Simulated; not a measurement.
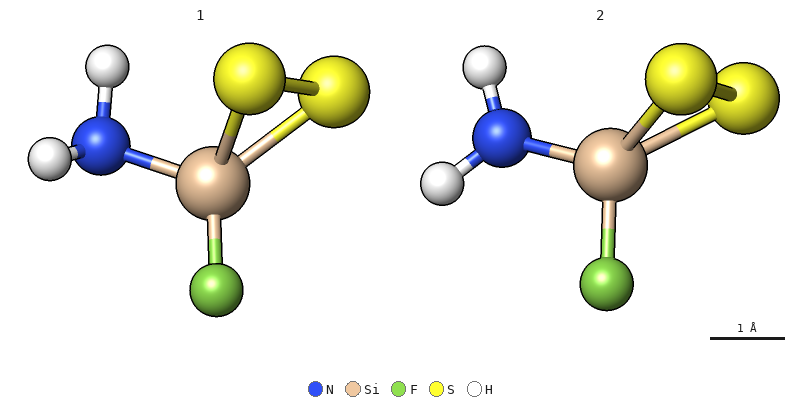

Two geometries of SiNH₂S₂F (coarse preliminary run), drawn at one scale. One is the start of a relaxation, the other its converged end. The picture is a ball-and-stick view, seen at a tilt.

Theory: RKS PBE-D4/def2-SVP. Set-up: force threshold 0.03 eV/Å; at most 200 steps.

Question: Which one is relaxed?

Answer: Structure 2 is the relaxed one. The start comes from a force field. The largest move after the best rigid fit is that of an H atom, 0.58 Å. Largest moves by element: H 0.58 Å, S 0.51 Å, Si 0.43 Å, N 0.17 Å, F 0.16 Å. Among the contacts that change: S–S 1.981 → 2.269 Å, H–N 1.075 → 1.020 Å, F–Si 1.576 → 1.629 Å, S–Si 2.054 → 2.104 Å. Among the angles between lasting bonds that change: N–Si–S 104.2° → 126.2°, Si–N–H 104.1° → 121.6°, Si–N–H 110.5° → 121.3°. After 8 accepted moves (9 points after the start) the energy has fallen by 1.430 eV. Largest force component: 4.8 eV/Å at the start, 0.0073 eV/Å at the end. The line search rejected the trial step at point 6 of the run, counted from 0. The run took 16 s on 2 threads of Arm Neoverse V2 (shared host).
